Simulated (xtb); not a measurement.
# GaNH3SBr (SMILES [NH2][Ga]([SH])[Br]): GFN-FF

Aim: the energy change on altering one bond length of GaNH3SBr at GFN-FF, from 2 runs. 

Program for the calculation: xtb 6.7.1.

17 further runs of the same task are left out: 17 set aside as unsound or not needed.

### 1 The system as given

GaNH3SBr: 7 atoms, total charge 0, spin state singlet. SMILES: `[NH2][Ga]([SH])[Br]`. The shape comes from GFN2-xTB, which is rough for such elements, and wasn't checked as a minimum. This is one conformer, not always the lowest.

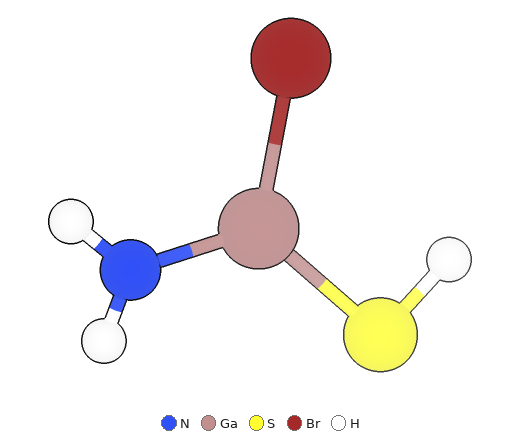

The structure, seen from a chosen angle (nitrogen blue, gallium pink, sulfur yellow, bromine red, hydrogen white).

### 2 Energy and forces at GFN-FF

File start.xyz:

```xyz
7

N      0.50061     1.41440     0.36216
Ga    -0.22305    -0.22597     0.02245
S      0.63131    -1.67114    -1.43202
Br    -2.19729    -0.65745     1.10106
H      1.42514     1.67708     0.04418
H      0.22760     2.00149     1.14233
H     -0.36432    -2.53841    -1.24015
```

On the command line:

```
$ xtb start.xyz -c 0 --gff --grad > out.txt 2> xtb.err
```

What it wrote:

```text
* xtb version 6.7.1
[...]
         ::                     SUMMARY                     ::
         :::::::::::::::::::::::::::::::::::::::::::::::::::::
         :: total energy              -0.763282012048 Eh    ::
         :: gradient norm              0.052971255719 Eh/a0 ::
         ::.................................................::
         :: bond energy               -0.776969003442 Eh    ::
         :: angle energy               0.002097503083 Eh    ::
         :: torsion energy             0.001931088636 Eh    ::
         :: repulsion energy           0.037585474707 Eh    ::
         :: electrostat energy        -0.024295685254 Eh    ::
         :: dispersion energy         -0.003586709179 Eh    ::
         :: HB energy                 -0.000002960678 Eh    ::
         :: XB energy                  0.000000000000 Eh    ::
         :: bonded atm energy         -0.000041719922 Eh    ::
         :: external energy            0.000000000000 Eh    ::
         :: add. restraining           0.000000000000 Eh    ::
         :: total charge              -0.000000000000 e     ::
[...]
molecular dipole:
                 x           y           z       tot (Debye)
 q only:        0.224       0.190       0.120       0.808
           -------------------------------------------------
          | TOTAL ENERGY               -0.763282012048 Eh   |
          | GRADIENT NORM               0.052971255719 Eh/α |
           -------------------------------------------------
########################################################################
[WARNING] Runtime exception occurred
-1- gfnff_setup: Could not read topology file.
########################################################################
[...]
```

Standard error:

```text
normal termination of xtb
```

Run time: 0.05 s. Hardware: 1 thread of AMD EPYC 7R13 (Zen 3), shared host.

### 3 The distorted shape, same level

File .CHRG:

```
0
```

File .UHF:

```
0
```

File in.coord:

```
$coord angs
     0.6499550     1.5444910     0.3333790  N
    -0.0737050    -0.0958790    -0.0063310  Ga
     0.7806550    -1.5410490    -1.4608010  S
    -2.0479450    -0.5273590     1.0722790  Br
     1.5744850     1.8071710     0.0153990  H
     0.3769450     2.1315810     1.1135490  H
    -0.3643200    -2.5384100    -1.2401500  H
$end
```

On the command line:

```
$ xtb --gfnff --grad -- in.coord > in.out 2> xtb.err
```

What it wrote:

```text
* xtb version 6.7.1
[...]
         ::                     SUMMARY                     ::
         :::::::::::::::::::::::::::::::::::::::::::::::::::::
         :: total energy              -0.751734424359 Eh    ::
         :: gradient norm              0.099563072888 Eh/a0 ::
         ::.................................................::
         :: bond energy               -0.761878049821 Eh    ::
         :: angle energy               0.002037974071 Eh    ::
         :: torsion energy             0.001896468153 Eh    ::
         :: repulsion energy           0.033710288101 Eh    ::
         :: electrostat energy        -0.023877348947 Eh    ::
         :: dispersion energy         -0.003585727802 Eh    ::
         :: HB energy                 -0.000001249461 Eh    ::
         :: XB energy                  0.000000000000 Eh    ::
         :: bonded atm energy         -0.000036778652 Eh    ::
         :: external energy            0.000000000000 Eh    ::
         :: add. restraining           0.000000000000 Eh    ::
         :: total charge               0.000000000000 e     ::
[...]
molecular dipole:
                 x           y           z       tot (Debye)
 q only:        0.236       0.173       0.102       0.789
           -------------------------------------------------
          | TOTAL ENERGY               -0.751734424359 Eh   |
          | GRADIENT NORM               0.099563072888 Eh/α |
           -------------------------------------------------
########################################################################
[WARNING] Runtime exception occurred
-1- gfnff_setup: Could not read topology file.
########################################################################
[...]
```

Standard error:

```text
normal termination of xtb
```

Wall time 0.053 s (1 thread of AMD EPYC 7R13 (Zen 3), shared host).

### 4 Summary of results

At GFN-FF:

```
                                                         quantity         value
                      first shape: steric energy (arbitrary zero)   -0.76328 Eh
                 first shape: dipole moment (from atomic charges)        0.81 D
                                   first shape: dispersion energy  -9.42 kJ/mol
                            first shape: largest force on an atom    2.205 eV/Å
                  distorted shape: steric energy (arbitrary zero)   -0.75173 Eh
             distorted shape: dipole moment (from atomic charges)        0.79 D
                               distorted shape: dispersion energy  -9.41 kJ/mol
                        distorted shape: largest force on an atom    3.073 eV/Å
energy change with the S3–H7 bond stretched from 1.334 to 1.534 Å      0.314 eV
```

**Reading.** With the S3–H7 bond stretched from 1.334 to 1.534 Å the energy rises by 0.31 eV (7.2 kcal/mol). The first shape isn't relaxed at this level, so the change isn't measured from a minimum. The largest force (first shape) is 2.21 eV/Å: the shape isn't a stationary point for this species at this level.
